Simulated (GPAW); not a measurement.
**BAs (honeycomb monolayer): G0W0 on several meshes in GPAW**

Wanted: mesh dependence and cost of G0W0 for BAs (honeycomb monolayer).

Main program and level: GPAW 26.7.0; PBE and many-body steps on it, plane waves.

**1. The starting structure**

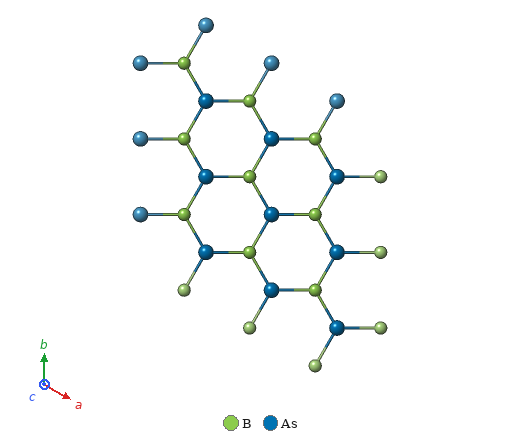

The starting structure, seen from above (boron green, arsenic blue). 3×3×1 cells are drawn. Some periodic images of atoms are drawn too.

The cell holds 2 atoms: 1 B and 1 As. Cell: a = 3.391 Å, b = 3.391 Å, c = 11.400 Å, α = 90.0°, β = 90.0°, γ = 120.0°. Vacuum lies along c.

Structure file:

```xyz
2
Lattice="3.3912 0.0000 0.0000 -1.6956 2.9369 0.0000 0.0000 0.0000 11.4000" Properties=species:S:1:pos:R:3
B     0.0000    1.9579    5.7000
As    1.6956    0.9790    5.7000
```

The structure was relaxed with PBE. The runs that relaxed it are not among those shown.

**2. Empty states on the mesh, 12×12×1 mesh, 267 bands**

This step: GPAW 26.7.0; DFT, PBE, plane waves, PAW.

The sums over transitions need many empty states on a uniform mesh; this step solves for them.

run.py reads:

```python
import json
import numpy as np
from gpaw.mpi import world
from gpaw import GPAW

calc = GPAW('gs.gpw').fixed_density(kpts={'size': (12, 12, 1), 'gamma': True},
    nbands=311,
    convergence={'bands': 267},
    txt='nscf.txt')
calc.write('full.gpw', mode='all')
res = {}
kpts = calc.get_ibz_k_points()
res['kpts'] = kpts
res['eigenvalues'] = [calc.get_eigenvalues(kpt=k) for k in range(len(kpts))]
res['n_electrons'] = calc.get_number_of_electrons()

if world.rank == 0:
    with open('result.json', 'w') as f:
        json.dump(res, f, default=lambda x: x.tolist())
```

Launch:

```bash
$ mpirun -n 8 gpaw python run.py
```

Numbers of over 12 decimals in the logs are rounded to 6 here.

Log:

```text
Diagonalizing LCAO Hamiltonian
Converting LCAO to pw mode
convergence criteria:
- Maximum integral of absolute [eigenst]ate change: 4e-08 eV^2 / valence electron
maximum number of iterations: 100

SCF iterations
|iter     |     time |      energy | eigst |  dens |
|iter:   1|  |             | +5.20 |       |
|iter:   2|  |             | +4.04 |       |
|iter:   3|  |             | +2.94 |       |
[...]
|iter:  16|  |             | -6.85 |       |
|iter:  17|  |             | -7.19 |       |
|iter:  18|  |             | -7.47c|       |
SCF steps: 18
  __  _  _
 | _ |_)|_||  |
 |__||  | ||/\| - 26.7.0

Input parameters:
  mode=PW(ecut=600.0),
  convergence={'bands': 267},
  gpts=array([20, 20, 70]),
  kpts=MonkhorstPack(size=(12, 12, 1), gamma=True),
  maxiter=100,
  nbands=311,
  occupations=Occupations(name='fermi-dirac', width=0.001, fixmagmom=False),
  parallel={},
  xc=XC(name='PBE')
# Writing to full.gpw (mode='all')
  [... matrices ...]

timing:  # [seconds]
  Total: 0.283  # ━━━━━━━━━━━━━━━━━━━━━━━━━━━━━━━━━━━━━━━━━━━━━━━━━━━━━━━━━━━
```

The job ended after 71 s (8 MPI ranks of Intel Xeon 6975P-C (Granite Rapids), shared host; peak memory 2 GiB; 9.4 min of CPU time).

Numbers from this step:

* gap: 0.7580 eV
* k of the valence top: 0.3333, 0.3333, 0
* k of the conduction bottom: 0.3333, 0.3333, 0
* least direct gap: 0.7580 eV
* k points computed: 19
* lowest point of the top converged band, above the valence top: 98.7783 eV

On this mesh the gap is 0.758 eV.

**3. 12×12×1**

Now the one-shot GW correction: screening in the RPA, then the self-energy of the levels asked for.

This step: G0W0 on PBE, plane waves, PAW.

run.py reads:

```python
import json
import numpy as np
from gpaw.mpi import world
from gpaw.response.g0w0 import G0W0

gw = G0W0('full.gpw',
    filename='gw',
    kpts=[0, 9],
    bands=(2, 6),
    ecut=60,
    nbands=119,
    truncation='2D',
    integrate_gamma='sphere',
    q0_correction=True,
    frequencies={'type': 'nonlinear', 'domega0': 0.15, 'omega2': 15.0},
    eta=0.1,
    nblocksmax=True)
gw.calculate()
res = {mode: {k: v for k, v in r.items() if k != 'sigma_eskwn'}
       for mode, r in gw.all_results.items()}

if world.rank == 0:
    with open('result.json', 'w') as f:
        json.dump(res, f, default=lambda x: x.tolist())
```

Launch:

```bash
$ mpirun -n 8 gpaw python run.py
```

Log:

```text
Using integrator: PointIntegrator
NonLinearFrequencyDescriptor(from 0.000 to 73.866 eV, 163 points)
Nonperiodic BCs:  [False False  True]
Using integrator: PointIntegrator
NonLinearFrequencyDescriptor(from 0.000 to 73.866 eV, 163 points)
Nonperiodic BCs:  [False False  True]
Applying analytical 2D correction to W:
    Evaluating Gamma point contribution to W on a 11x11x1 grid
  ___  _ _ _
 |   || | | |
 | | || | | |
 |__ ||_____|
 |___|

BZ k-points: Symmetries present (total): 12

  [... matrices ...]
144 k-points: 12 x 12 x 1 Monkhorst-Pack grid + [1/24,1/24,0.000000]
19 k-points in the irreducible part of the Brillouin zone
       k-points in crystal coordinates                weights
   0:    -0.00000000   -0.00000000    0.00000000          1/144
   1:     0.08333333   -0.00000000    0.00000000          6/144
   2:     0.16666667   -0.08333333    0.00000000          6/144
   3:     0.16666667   -0.00000000    0.00000000          6/144
   4:     0.25000000   -0.08333333    0.00000000         12/144
   5:     0.25000000   -0.00000000    0.00000000          6/144
   6:     0.33333333   -0.16666667    0.00000000          6/144
   7:     0.33333333   -0.08333333    0.00000000         12/144
   8:     0.33333333   -0.00000000    0.00000000          6/144
   9:     0.33333333    0.33333333    0.00000000          2/144
          ...
  18:     0.50000000    0.50000000    0.00000000          3/144

Distributing spins, k-points and bands (1 x 2 x 4) over 1 process
Number of blocks: 8

Quasi particle states:
k-points (IBZ indices): [0, 9]
Band range: (2, 6)
  [... matrices ...]
Computational parameters:
Plane wave cut-off: 60 eV
Number of bands: 119
Coulomb cutoff: 2D
Broadening: 0.1 eV

fxc modes: GW
Kernel: RPA
Using full-frequency real axis integration
Summing all q:

Calculating screened Coulomb potential
2D Coulomb truncation
NonLinearFrequencyDescriptor(from 0.000 to 73.866 eV, 163 points)
Removing empty qpoint cache files...

Calculating chi0 body with:
    Ground state adapter containing:
    Number of spins: 1
    Number of kpoints: 144
    Number of irreducible kpoints: 19
    Number of completely occupied states: 4
    Number of partially occupied states: 4
    Occupied states memory: 1.708984375 M / cpu

    Linear response parametrization:
    q_c: [-2.0816681711721685e-17, -2.0816681711721685e-17, 0.0]
    Number of frequency points: 163
    Planewave cutoff: 60.0
    Number of bands: 119
    Number of planewaves: 123
    Broadening (eta): 0.1
    comm.size: 8
    kncomm.size: 1
    blockcomm.size: 8

    Memory estimate of potentially large arrays:
        chi0_wGG: 4.703573 M / cpu
Integrating chi0 body.

Symmetries of q_c:
    Direct symmetries (Uq -> q): 12
    Indirect symmetries (TUq -> q): 12
In total 24 allowed symmetries.

  [... matrices ...]
19 groups of equivalent kpoints. 86.805556% reduction.

Integral kind: spectral function
Integrating chi0 head and wings.

Symmetries of q_c:
    Direct symmetries (Uq -> q): 12
    Indirect symmetries (TUq -> q): 12
In total 24 allowed symmetries.

  [... matrices ...]
19 groups of equivalent kpoints. 86.805556% reduction.

Integral kind: spectral function wings

Calculating chi0 body with:
    Ground state adapter containing:
    Number of spins: 1
    Number of kpoints: 144
    Number of irreducible kpoints: 19
    Number of completely occupied states: 4
    Number of partially occupied states: 4
[... the further q-points ...]

Results:
f:      Occupation numbers
eps:     KS-eigenvalues [eV]
vxc:     KS vxc [eV]
exx:     Exact exchange [eV]
sigma:   Self-energies [eV]
dsigma:  Self-energy derivatives
Z:       Renormalization factors
qp:      QP-energies [eV]

k-point 0 (0): (-0.000, -0.000, 0.000)                GW
band       f     eps     vxc     exx   sigma  dsigma       Z      qp
                                                                   GW
   2   1.000  -3.450 -15.185 -17.390   1.694  -0.449   0.690  -3.803
   3   1.000  -3.450 -15.185 -17.390   1.694  -0.449   0.690  -3.803
   4   0.000   1.654  -6.318  -3.402  -2.544  -0.392   0.718   1.921
   5   0.000   1.841 -13.178  -8.448  -3.483  -0.481   0.675   2.682

k-point 1 (9): (0.333, 0.333, 0.000)                GW
band       f     eps     vxc     exx   sigma  dsigma       Z      qp
                                                                   GW
   2   1.000  -7.860 -13.043 -17.015   3.302  -0.679   0.596  -8.259
   3   1.000  -1.898 -12.702 -13.321   0.223  -0.447   0.691  -2.172
   4   0.000  -1.140 -11.001  -7.946  -2.417  -0.500   0.667  -0.715
   5   0.000   4.521  -7.178  -3.300  -3.507  -0.407   0.711   4.784
```

Run time: 3.6 min. Hardware: 8 MPI ranks; peak memory 3.3 GiB.

Numbers from this step:

```
G0W0 gap on the points computed              : 1.457 eV
least direct G0W0 gap on the computed points : 1.457 eV
Z at the valence top                         : 0.6911
Z at the conduction bottom                   : 0.6667
starting gap on the mesh                     : 0.7580 eV
k of the valence top                         : 0.3333, 0.3333, 0
k of the conduction bottom                   : 0.3333, 0.3333, 0
```

The gap on the mesh goes from 0.76 eV to 1.46 eV, a correction of +0.70 eV.

**4. Empty states on the mesh, 9×9×1 mesh, 129 bands**

This step: DFT, PBE, plane waves, PAW.

run.py reads:

```python
import json
import numpy as np
from gpaw.mpi import world
from gpaw import GPAW

calc = GPAW('gs.gpw').fixed_density(kpts={'size': (9, 9, 1), 'gamma': True},
    nbands=150,
    convergence={'bands': 129},
    txt='nscf.txt')
calc.write('full.gpw', mode='all')
res = {}
kpts = calc.get_ibz_k_points()
res['kpts'] = kpts
res['eigenvalues'] = [calc.get_eigenvalues(kpt=k) for k in range(len(kpts))]
res['n_electrons'] = calc.get_number_of_electrons()

if world.rank == 0:
    with open('result.json', 'w') as f:
        json.dump(res, f, default=lambda x: x.tolist())
```

Launch:

```bash
$ mpirun -n 8 gpaw python run.py
```

Log:

```text
Diagonalizing LCAO Hamiltonian
Converting LCAO to pw mode
convergence criteria:
- Maximum integral of absolute [eigenst]ate change: 4e-08 eV^2 / valence electron
maximum number of iterations: 100

SCF iterations
|iter     |     time |      energy | eigst |  dens |
|iter:   1|  |             | +4.79 |       |
|iter:   2|  |             | +3.53 |       |
|iter:   3|  |             | +2.41 |       |
[...]
|iter:  15|  |             | -6.93 |       |
|iter:  16|  |             | -7.37 |       |
|iter:  17|  |             | -7.61c|       |
SCF steps: 17
  __  _  _
 | _ |_)|_||  |
 |__||  | ||/\| - 26.7.0

Input parameters:
  mode=PW(ecut=600.0),
  convergence={'bands': 129},
  gpts=array([20, 20, 70]),
  kpts=MonkhorstPack(size=(9, 9, 1), gamma=True),
  maxiter=100,
  nbands=150,
  occupations=Occupations(name='fermi-dirac', width=0.001, fixmagmom=False),
  parallel={},
  xc=XC(name='PBE')
# Writing to full.gpw (mode='all')
  [... matrices ...]

timing:  # [seconds]
  Total: 0.207  # ━━━━━━━━━━━━━━━━━━━━━━━━━━━━━━━━━━━━━━━━━━━━━━━━━━━━━━━━━━━
```

Elapsed: 30 s, on 8 MPI ranks; peak memory 1.6 GiB.

Numbers from this step:

| Property | Result |
| --- | --- |
| gap | 0.7580 eV |
| k of the valence top | 0.3333, 0.3333, 0 |
| k of the conduction bottom | 0.3333, 0.3333, 0 |
| least direct gap | 0.7580 eV |
| k points computed | 12 |
| lowest point of the top converged band, above the valence top | 59.9697 eV |

On this mesh the gap is 0.758 eV.

**5. 9×9×1**

This step: G0W0 on PBE, plane waves, PAW.

run.py reads:

```python
import json
import numpy as np
from gpaw.mpi import world
from gpaw.response.g0w0 import G0W0

gw = G0W0('full.gpw',
    filename='gw',
    kpts=[0, 6],
    bands=(2, 6),
    ecut=60,
    nbands=119,
    truncation='2D',
    integrate_gamma='sphere',
    q0_correction=True,
    frequencies={'type': 'nonlinear', 'domega0': 0.15, 'omega2': 15.0},
    eta=0.1,
    nblocksmax=True)
gw.calculate()
res = {mode: {k: v for k, v in r.items() if k != 'sigma_eskwn'}
       for mode, r in gw.all_results.items()}

if world.rank == 0:
    with open('result.json', 'w') as f:
        json.dump(res, f, default=lambda x: x.tolist())
```

Launch:

```bash
$ mpirun -n 8 gpaw python run.py
```

Log:

```text
Using integrator: PointIntegrator
NonLinearFrequencyDescriptor(from 0.000 to 73.866 eV, 163 points)
Nonperiodic BCs:  [False False  True]
Using integrator: PointIntegrator
NonLinearFrequencyDescriptor(from 0.000 to 73.866 eV, 163 points)
Nonperiodic BCs:  [False False  True]
Applying analytical 2D correction to W:
    Evaluating Gamma point contribution to W on a 15x15x1 grid
  ___  _ _ _
 |   || | | |
 | | || | | |
 |__ ||_____|
 |___|

BZ k-points: Symmetries present (total): 12

  [... matrices ...]
81 k-points: 9 x 9 x 1 Monkhorst-Pack grid
12 k-points in the irreducible part of the Brillouin zone
       k-points in crystal coordinates                weights
   0:     0.00000000    0.00000000    0.00000000          1/81
   1:     0.11111111    0.00000000    0.00000000          6/81
   2:     0.22222222   -0.11111111    0.00000000          6/81
[...]
9:     0.44444444    0.00000000    0.00000000          6/81
          ...
  11:     0.44444444    0.44444444    0.00000000          6/81

Distributing spins, k-points and bands (1 x 2 x 4) over 1 process
Number of blocks: 8

Quasi particle states:
k-points (IBZ indices): [0, 6]
Band range: (2, 6)
  [... matrices ...]
Computational parameters:
Plane wave cut-off: 60 eV
Number of bands: 119
Coulomb cutoff: 2D
Broadening: 0.1 eV

fxc modes: GW
Kernel: RPA
Using full-frequency real axis integration
Summing all q:

Calculating screened Coulomb potential
2D Coulomb truncation
NonLinearFrequencyDescriptor(from 0.000 to 73.866 eV, 163 points)
Removing empty qpoint cache files...

Calculating chi0 body with:
    Ground state adapter containing:
    Number of spins: 1
    Number of kpoints: 81
    Number of irreducible kpoints: 12
    Number of completely occupied states: 4
[...]
q_c: [0.0, 0.0, 0.0]
    Number of frequency points: 163
    Planewave cutoff: 60.0
    Number of bands: 119
    Number of planewaves: 123
    Broadening (eta): 0.1
    comm.size: 8
    kncomm.size: 1
    blockcomm.size: 8

    Memory estimate of potentially large arrays:
        chi0_wGG: 4.703573 M / cpu
Integrating chi0 body.

Symmetries of q_c:
    Direct symmetries (Uq -> q): 12
    Indirect symmetries (TUq -> q): 12
In total 24 allowed symmetries.

  [... matrices ...]
12 groups of equivalent kpoints. 85.185185% reduction.

Integral kind: spectral function
Integrating chi0 head and wings.

Symmetries of q_c:
    Direct symmetries (Uq -> q): 12
    Indirect symmetries (TUq -> q): 12
In total 24 allowed symmetries.

  [... matrices ...]
12 groups of equivalent kpoints. 85.185185% reduction.

Integral kind: spectral function wings

Calculating chi0 body with:
    Ground state adapter containing:
    Number of spins: 1
    Number of kpoints: 81
    Number of irreducible kpoints: 12
    Number of completely occupied states: 4
    Number of partially occupied states: 4
    Occupied states memory: 1.708984375 M / cpu

[... the further q-points ...]

Results:
f:      Occupation numbers
eps:     KS-eigenvalues [eV]
vxc:     KS vxc [eV]
exx:     Exact exchange [eV]
sigma:   Self-energies [eV]
dsigma:  Self-energy derivatives
Z:       Renormalization factors
qp:      QP-energies [eV]

k-point 0 (0): (0.000, 0.000, 0.000)                GW
band       f     eps     vxc     exx   sigma  dsigma       Z      qp
                                                                   GW
   2   1.000  -3.450 -15.185 -17.394   1.700  -0.482   0.675  -3.794
   3   1.000  -3.450 -15.185 -17.394   1.699  -0.482   0.675  -3.794
   4   0.000   1.654  -6.318  -3.402  -2.577  -0.430   0.699   1.891
[...]
k-point 1 (6): (0.333, 0.333, 0.000)                GW
band       f     eps     vxc     exx   sigma  dsigma       Z      qp
                                                                   GW
[...]
4   0.000  -1.140 -11.001  -7.877  -2.486  -0.545   0.647  -0.727
   5   0.000   4.521  -7.178  -3.302  -3.544  -0.479   0.676   4.745
```

Wall time 62 s (8 MPI ranks); peak memory 2.9 GiB; 5.8 min of CPU time.

Numbers from this step:

- G0W0 gap on the points computed: 1.441 eV
- least direct G0W0 gap on the computed points: 1.441 eV
- Z at the valence top: 0.6791
- Z at the conduction bottom: 0.6474
- starting gap on the mesh: 0.7580 eV
- k of the valence top: 0.3333, 0.3333, 0
- k of the conduction bottom: 0.3333, 0.3333, 0

Against G0W0 in GPAW (12×12×1 mesh, 119 bands, screening to 60 eV, full frequency, Hilbert transform), the gap moves by −0.016 eV.

**6. The runs together**

Times are wall times on 8 MPI ranks of Intel Xeon 6975P-C (Granite Rapids), shared host, good to a factor of about two.

```csv
run,mesh,bands,screening cutoff (eV),DFT gap (eV),gap on the mesh (eV),direct (eV),time
12×12×1,12×12×1,119,60,0.758,1.457,1.457,3.6 min
9×9×1,9×9×1,119,60,0.758,1.441,1.441,62 s
```

**7. Summary of results**

```json
{"12×12×1": "1.457 eV", "9×9×1": "1.441 eV", "known limits": "not at the basis limit; no spin-orbit coupling"}
```

In words: 9×9×1: −0.016 eV against 12×12×1. Bands and cutoff are finite, so the gap is not at the basis limit. The miss can reach some tenths of an eV and take either sign; the mesh is an error of its own. These stock PAW sets were not made for GW; the filled d or f shell of As lies in the frozen core, which bears on start and correction. In the G0W0 runs levels were corrected at 2 k points alone, so a gap called «on the mesh» is the least over those, and an edge elsewhere would be missed. The many-body steps are scalar-relativistic: spin-orbit coupling is not in them.

[Paths, hosts, dates, memory and timing lines, banners, echoed tables and standing remarks are left out of the program output.]

[Logs are printed without paths, hosts, clocks, repeated set-up lines and the standing remarks that a program may print on its own settings, such as how far it seeks lower states.]

[Runs of the session that timed out or met a known fault of the program may be left out.]

[Hosts, paths, dates, database ids (printed as entryN), source tags and the programs' standing remarks are cut or masked in the printed files.]
